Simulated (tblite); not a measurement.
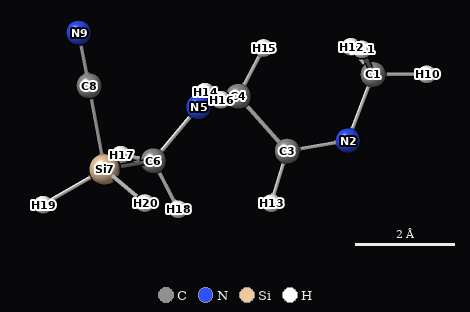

**Figure 1.** The input geometry (ball-and-stick view, seen at a tilt; atoms are numbered from 1 in the order of the input). Bond lengths as drawn: C–C 1.51 Å, C–H 1.11 to 1.12 Å, C–N 1.16 to 1.44 Å, C–Si 1.83 to 1.86 Å, H–N 1.03 Å and H–Si 1.47 to 1.48 Å.

# Geometry relaxation, with input and output: C$_{5}$H$_{11}$N$_{3}$Si

System: C$_{5}$H$_{11}$N$_{3}$Si.
Method: GFN2-xTB geometry optimisation, gas phase (tblite 0.8.0).

It belongs to a series of runs on one base structure; here: H on C replaced by CH=NMe.

Input file:
```
{"job": {"kind": "relax", "xc": "GFN2-xTB", "basis": "xTB"}, "charge": 0, "multiplicity": 1}
C      3.388700     0.614000    -0.597000
N      2.800400    -0.224400     0.414400
C      1.605700    -0.642100     0.297200
C      0.733600    -0.283100    -0.875700
N     -0.562500     0.180000    -0.449400
C     -1.396100    -0.808100     0.146500
Si    -3.038700    -0.082800     0.646900
C     -3.471400     1.139800    -0.639400
N     -3.751100     1.904900    -1.464800
H      4.440800     0.870800    -0.344100
H      2.756700     1.537500    -0.686400
H      3.464500     0.084900    -1.580200
H      1.212600    -1.274900     1.117100
H      0.584900    -1.166700    -1.544900
H      1.215400     0.491400    -1.509700
H     -0.599300     1.125500    -0.047000
H     -1.524100    -1.675900    -0.548900
H     -0.950800    -1.265000     1.067700
H     -4.029300    -1.166100     0.731000
H     -2.885300     0.651100     1.921700
```

The first line tells a small driver script what to run in tblite; the rest is the geometry in Å.

Run as:
```bash
OMP_NUM_THREADS=1 python <driver script> task.json out
```

Log:
```
step      E/eV     max force
  0    -726.42814    2.618
  1    -726.40329    7.129
  2    -726.59509    1.368
  3    -726.63362    1.320
  4    -726.67209    0.572
  5    -726.69937    0.357
  6    -726.70900    0.296
  7    -726.73150    0.245
  8    -726.74083    0.301
  9    -726.75260    0.313
 10    -726.76176    0.274
 11    -726.77166    0.207
 12    -726.77909    0.200
 13    -726.78454    0.183
 14    -726.78892    0.161
 15    -726.79411    0.216
 16    -726.80025    0.261
 17    -726.80566    0.195
 18    -726.80898    0.119
 19    -726.81090    0.099
 20    -726.81230    0.087
 21    -726.81339    0.077
 22    -726.81412    0.056
 23    -726.81467    0.058
 24    -726.81524    0.063
 25    -726.81583    0.065
 26    -726.81635    0.047
 27    -726.81679    0.047
 28    -726.81722    0.050
 29    -726.81767    0.060
 30    -726.81811    0.054
 31    -726.81854    0.047
 32    -726.81896    0.047
 33    -726.81943    0.054
 34    -726.81990    0.047
 35    -726.82036    0.054
 36    -726.82085    0.054
 37    -726.82142    0.063
 38    -726.82210    0.079
 39    -726.82288    0.069
 40    -726.82385    0.086
 41    -726.82508    0.094
 42    -726.82643    0.092
 43    -726.82754    0.086
 44    -726.82822    0.062
 45    -726.82868    0.052
 46    -726.82916    0.056
 47    -726.82962    0.054
 48    -726.82994    0.035
 49    -726.83018    0.041
 50    -726.83045    0.045
 51    -726.83082    0.064
 52    -726.83127    0.067
 53    -726.83174    0.056
 54    -726.83211    0.044
 55    -726.83237    0.045
 56    -726.83266    0.041
 57    -726.83293    0.036
 58    -726.83317    0.041
 59    -726.83341    0.034
 60    -726.83369    0.042
 61    -726.83407    0.049
 62    -726.83455    0.064
 63    -726.83519    0.086
 64    -726.83596    0.084
 65    -726.83676    0.059
 66    -726.83738    0.061
 67    -726.83789    0.064
 68    -726.83839    0.069
 69    -726.83920    0.071
 70    -726.83975    0.062
 71    -726.84045    0.051
 72    -726.84102    0.045
 73    -726.84157    0.046
 74    -726.84206    0.054
 75    -726.84253    0.057
 76    -726.84304    0.053
 77    -726.84360    0.059
 78    -726.84422    0.061
 79    -726.84503    0.090
 80    -726.84615    0.084
 81    -726.84754    0.116
 82    -726.84916    0.094
 83    -726.85016    0.083
 84    -726.85100    0.088
 85    -726.85206    0.083
 86    -726.85339    0.091
 87    -726.85437    0.090
 88    -726.85354    0.184
 89    -726.85541    0.050
 90    -726.85574    0.051
 91    -726.85703    0.070
 92    -726.85820    0.118
 93    -726.85962    0.094
 94    -726.86075    0.084
 95    -726.86182    0.073
 96    -726.86314    0.078
 97    -726.86465    0.143
 98    -726.86631    0.192
 99    -726.86809    0.138
100    -726.86982    0.128
101    -726.87107    0.100
102    -726.87236    0.084
103    -726.87344    0.123
104    -726.87428    0.135
105    -726.87501    0.153
106    -726.87573    0.092
107    -726.87658    0.056
108    -726.87763    0.082
109    -726.87811    0.059
110    -726.87884    0.051
111    -726.87944    0.066
112    -726.87995    0.052
113    -726.88028    0.043
114    -726.88058    0.044
115    -726.88098    0.055
116    -726.88153    0.096
117    -726.88221    0.080
118    -726.88292    0.076
119    -726.88362    0.053
120    -726.88423    0.048
121    -726.88469    0.057
122    -726.88498    0.045
123    -726.88521    0.029
124    -726.88540    0.022
125    -726.88559    0.025
126    -726.88576    0.028
127    -726.88589    0.035
128    -726.88598    0.024
129    -726.88605    0.021
130    -726.88612    0.024
131    -726.88623    0.033
132    -726.88637    0.040
133    -726.88653    0.040
134    -726.88670    0.045
135    -726.88686    0.032
136    -726.88705    0.043
137    -726.88731    0.046
138    -726.88768    0.056
139    -726.88813    0.060
140    -726.88859    0.069
141    -726.88900    0.062
142    -726.88940    0.062
143    -726.88983    0.070
144    -726.89035    0.072
145    -726.89096    0.065
146    -726.89132    0.052
147    -726.89171    0.059
148    -726.89200    0.051
149    -726.89233    0.055
150    -726.89277    0.056
151    -726.89357    0.069
152    -726.89450    0.090
153    -726.89518    0.063
154    -726.89568    0.061
155    -726.89605    0.057
156    -726.89639    0.066
157    -726.89676    0.040
158    -726.89700    0.038
159    -726.89723    0.046
160    -726.89738    0.033
161    -726.89756    0.028
162    -726.89768    0.033
163    -726.89779    0.028
164    -726.89793    0.028
165    -726.89813    0.039
166    -726.89834    0.048
167    -726.89862    0.051
168    -726.89887    0.047
169    -726.89911    0.038
170    -726.89930    0.045
171    -726.89950    0.032
172    -726.89965    0.026
173    -726.89978    0.034
174    -726.89984    0.049
175    -726.89991    0.022
176    -726.89998    0.030
177    -726.90002    0.019
178    -726.90007    0.016
179    -726.90012    0.017
180    -726.90017    0.019
181    -726.90021    0.019
182    -726.90027    0.020
183    -726.90033    0.017
184    -726.90040    0.016
185    -726.90047    0.027
186    -726.90053    0.040
187    -726.90060    0.046
188    -726.90069    0.042
189    -726.90080    0.026
190    -726.90092    0.024
191    -726.90100    0.030
192    -726.90107    0.033
193    -726.90116    0.026
194    -726.90127    0.021
195    -726.90134    0.026
196    -726.90136    0.036
197    -726.90142    0.013
198    -726.90145    0.016
199    -726.90146    0.008
```

Trajectory as extended XYZ (Å, eV, eV/Å), 5 of the 200 frames kept, from step=0 to step=199:
```
20
Properties=species:S:1:pos:R:3:forces:R:3 step=0 energy=-726.42814
C     3.3887    0.6140   -0.5970    0.1850   0.1750  -0.4960
N     2.8004   -0.2244    0.4144   -0.2910  -0.4320   0.3670
C     1.6057   -0.6421    0.2972    1.1940   0.2760  -0.1820
C     0.7336   -0.2831   -0.8757   -0.1500  -0.1420  -0.3320
N    -0.5625    0.1800   -0.4494   -0.2260   0.6260  -0.7920
C    -1.3961   -0.8081    0.1465    0.3420  -1.0090   0.4060
Si   -3.0387   -0.0828    0.6469   -0.5280  -0.4690   1.0590
C    -3.4714    1.1398   -0.6394   -0.7500   1.6840  -1.8590
N    -3.7511    1.9049   -1.4648    0.4110  -1.0770   1.2050
H     4.4408    0.8708   -0.3441   -0.7980  -0.0700   0.2750
H     2.7567    1.5375   -0.6864    0.8440  -0.5310  -0.1840
H     3.4645    0.0849   -1.5802   -0.2950   0.4390   0.5470
H     1.2126   -1.2749    1.1171    0.2650   0.5220  -0.6490
H     0.5849   -1.1667   -1.5449    0.0090   0.3280   0.4610
H     1.2154    0.4914   -1.5097   -0.3910  -0.3420   0.4530
H    -0.5993    1.1255   -0.0470    0.2600  -0.8820  -0.0160
H    -1.5241   -1.6759   -0.5489    0.1460   0.6530   0.1950
H    -0.9508   -1.2650    1.0677   -0.0930   0.0810  -0.2690
H    -4.0293   -1.1661    0.7310   -0.0370   0.1960  -0.0090
H    -2.8853    0.6511    1.9217   -0.0990  -0.0240  -0.1780
20
Properties=species:S:1:pos:R:3:forces:R:3 step=50 energy=-726.83045
C     3.5524    0.6227   -0.6488    0.0040  -0.0070   0.0010
N     2.9029   -0.1761    0.3562    0.0000   0.0030  -0.0310
C     1.7134   -0.5619    0.2399    0.0080   0.0120   0.0130
C     0.7096   -0.2734   -0.8466    0.0100   0.0170   0.0060
N    -0.5673    0.1939   -0.3235   -0.0110  -0.0100   0.0090
C    -1.4638   -0.8434    0.1489   -0.0280  -0.0160  -0.0090
Si   -3.1383   -0.0764    0.6448    0.0020   0.0050   0.0130
C    -3.6438    1.1003   -0.7139   -0.0010  -0.0050   0.0010
N    -3.9771    1.8297   -1.5316    0.0050  -0.0140   0.0040
H     4.5548    0.8464   -0.2834   -0.0200   0.0060  -0.0220
H     3.0194    1.5618   -0.8293    0.0340  -0.0300   0.0010
H     3.6317    0.0882   -1.5994    0.0090   0.0120   0.0270
H     1.3359   -1.1517    1.0713   -0.0160  -0.0120   0.0080
H     0.5308   -1.1853   -1.4270    0.0010   0.0190  -0.0010
H     1.0873    0.4923   -1.5297    0.0110   0.0360   0.0040
H    -0.4024    0.8866    0.4011   -0.0020  -0.0130  -0.0140
H    -1.6067   -1.5403   -0.6824   -0.0270  -0.0270  -0.0100
H    -1.0537   -1.4372    0.9828   -0.0050   0.0100   0.0100
H    -4.1847   -1.0953    0.7622    0.0240   0.0080  -0.0010
H    -3.0057    0.7298    1.8634    0.0010   0.0060  -0.0100
20
Properties=species:S:1:pos:R:3:forces:R:3 step=100 energy=-726.86982
C     3.6751    0.2236   -0.7960   -0.0020  -0.0010  -0.0330
N     2.9299   -0.4329    0.2369    0.0030   0.0160  -0.0190
C     1.6754   -0.4174    0.2853    0.0410   0.0370  -0.0220
C     0.6870    0.2692   -0.6243   -0.0200   0.0620  -0.0150
N    -0.6231    0.4653   -0.0319    0.0050   0.0250   0.0430
C    -1.4327   -0.7334    0.0962    0.0000   0.0080  -0.0010
Si   -3.1674   -0.1683    0.6488    0.0180  -0.0290  -0.0210
C    -3.8570    0.7054   -0.8480   -0.0670   0.0280  -0.0030
N    -4.2902    1.2253   -1.7722    0.0020   0.0040   0.0000
H     4.6272    0.5337   -0.3650    0.0040  -0.0190  -0.0030
H     3.1775    1.0899   -1.2452   -0.0210  -0.0010   0.0300
H     3.8804   -0.4933   -1.5932    0.0150  -0.0280   0.0240
H     1.2365   -0.9578    1.1220    0.0290   0.0090  -0.0290
H     0.5647   -0.3135   -1.5463    0.0050  -0.0110   0.0480
H     1.0639    1.2570   -0.9192    0.0210  -0.0320   0.0480
H    -0.5220    0.9292    0.8690    0.0090  -0.0850  -0.0950
H    -1.4968   -1.1878   -0.8983    0.0090  -0.0040   0.0200
H    -0.9961   -1.5009    0.7565   -0.0370   0.0550   0.0340
H    -4.0460   -1.3014    0.9489   -0.0040   0.0150   0.0080
H    -3.0913    0.8187    1.7311   -0.0110  -0.0500  -0.0150
20
Properties=species:S:1:pos:R:3:forces:R:3 step=149 energy=-726.89233
C     3.5929   -0.0928   -0.9808    0.0170  -0.0110  -0.0070
N     2.8981   -0.5357    0.1895    0.0280  -0.0030  -0.0120
C     1.6999   -0.2475    0.4189   -0.0520  -0.0160  -0.0090
C     0.7373    0.5905   -0.3931   -0.0070   0.0060   0.0280
N    -0.6134    0.6429    0.1326   -0.0090  -0.0190   0.0110
C    -1.3411   -0.6137    0.0559    0.0100   0.0090  -0.0070
Si   -3.1625   -0.2882    0.5205    0.0370  -0.0150   0.0120
C    -3.9672    0.5700   -0.9269    0.0100   0.0070  -0.0240
N    -4.4629    1.1013   -1.8124   -0.0150  -0.0070  -0.0120
H     4.5407    0.3348   -0.6531    0.0090   0.0190   0.0050
H     3.0569    0.6335   -1.5993   -0.0010   0.0080   0.0030
H     3.8247   -0.9729   -1.5818    0.0000  -0.0230  -0.0110
H     1.2958   -0.6464    1.3468    0.0100   0.0050   0.0160
H     0.6815    0.2172   -1.4220    0.0160  -0.0040   0.0170
H     1.1161    1.6183   -0.4284    0.0080   0.0380  -0.0370
H    -0.5883    0.9681    1.0946   -0.0040   0.0140  -0.0080
H    -1.2789   -0.9644   -0.9795    0.0020  -0.0050   0.0260
H    -0.8982   -1.4072    0.6809   -0.0340   0.0030  -0.0200
H    -3.8738   -1.5474    0.7532   -0.0270   0.0090  -0.0180
H    -3.2629    0.6503    1.6393    0.0010  -0.0150   0.0480
20
Properties=species:S:1:pos:R:3:forces:R:3 step=199 energy=-726.90146
C     3.5417   -0.1697   -1.0158    0.0000  -0.0010   0.0030
N     2.8898   -0.4429    0.2291   -0.0050   0.0040  -0.0030
C     1.7075   -0.1027    0.4731    0.0040  -0.0020  -0.0020
C     0.7140    0.6351   -0.3969    0.0020   0.0020  -0.0010
N    -0.6443    0.6488    0.1106    0.0010  -0.0020   0.0010
C    -1.3082   -0.6444    0.0939    0.0020   0.0000   0.0010
Si   -3.1557   -0.3840    0.4817    0.0000  -0.0030   0.0010
C    -3.8438    0.6872   -0.8830   -0.0050   0.0000  -0.0020
N    -4.2812    1.3323   -1.7223    0.0000   0.0000   0.0020
H     4.5016    0.2930   -0.7831   -0.0030  -0.0010  -0.0040
H     2.9864    0.4733   -1.7060    0.0030  -0.0030   0.0010
H     3.7480   -1.1261   -1.4995    0.0010   0.0050   0.0050
H     1.3448   -0.3662    1.4648    0.0000   0.0000   0.0020
H     0.6895    0.1932   -1.3989   -0.0020   0.0010   0.0020
H     1.0413    1.6773   -0.5004    0.0020  -0.0030   0.0000
H    -0.6546    1.0361    1.0495   -0.0030  -0.0040  -0.0060
H    -1.1975   -1.0558   -0.9142   -0.0030   0.0040   0.0020
H    -0.8518   -1.3781    0.7781    0.0010   0.0000   0.0000
H    -3.8935   -1.6496    0.4597    0.0030   0.0040  -0.0020
H    -3.3391    0.3538    1.7346    0.0020   0.0000   0.0010
```

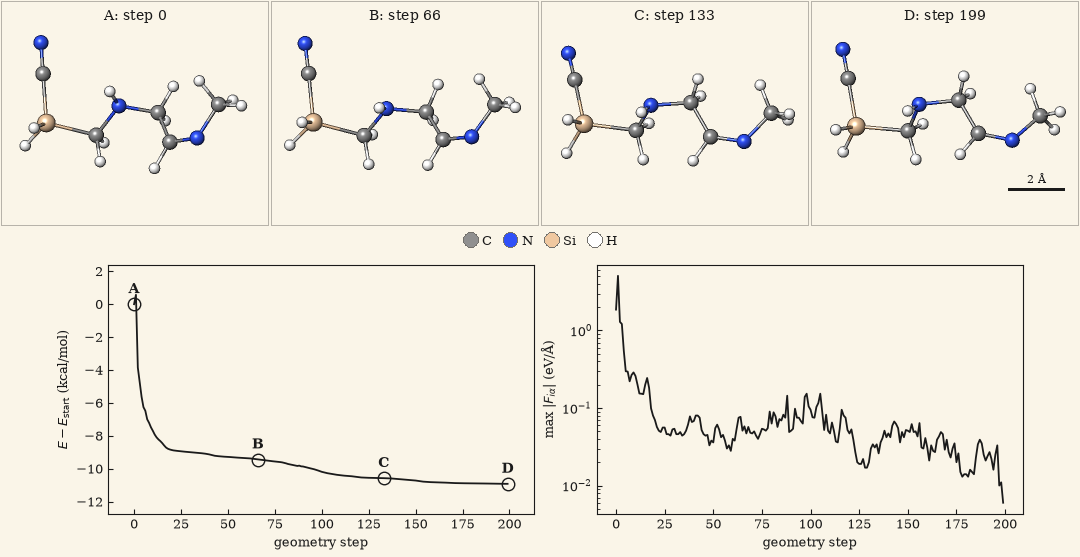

**Figure 2.** Frames of the relaxation (ball-and-stick view, seen at a tilt) above the curves, on which the letters mark them (steps are counted from 0).

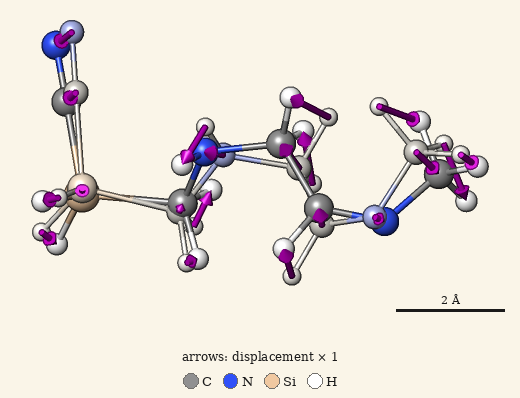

**Figure 3.** Start (faint) and end (solid) with the displacements as pink arrows, at true length (ball-and-stick view, seen at a tilt). The two geometries are laid on each other by the best rigid fit. The atom that moves furthest after the best rigid fit is H15 (1.56 Å). Largest moves by element: H 1.56 Å, C 1.03 Å, N 0.81 Å, Si 0.35 Å. Among the contacts that change: C6–Si7 1.864 → 1.906 Å, Si7–C8 1.827 → 1.866 Å, N5–C6 1.423 → 1.454 Å, C1–H11 1.123 → 1.095 Å. Among the angles that change: N2–C1–H11 107.8° → 115.4°, N2–C3–C4 122.6° → 129.8°, C6–N5–H16 117.0° → 110.2°. After 199 geometry steps the energy has fallen by 10.9 kcal/mol. Largest force component: 1.9 eV/Å at the start, 0.006 eV/Å at the end. (Atoms are counted from 1 in the order of the input.)

Summary:

- outcome: converged
- total energy: −726.9015 eV
- hardware: 1 CPU thread, shared host
- wall time: 1.7 s
- peak memory: 0.18 GiB

Hardware used: one thread of Arm Neoverse V1. The machine was shared with other jobs.
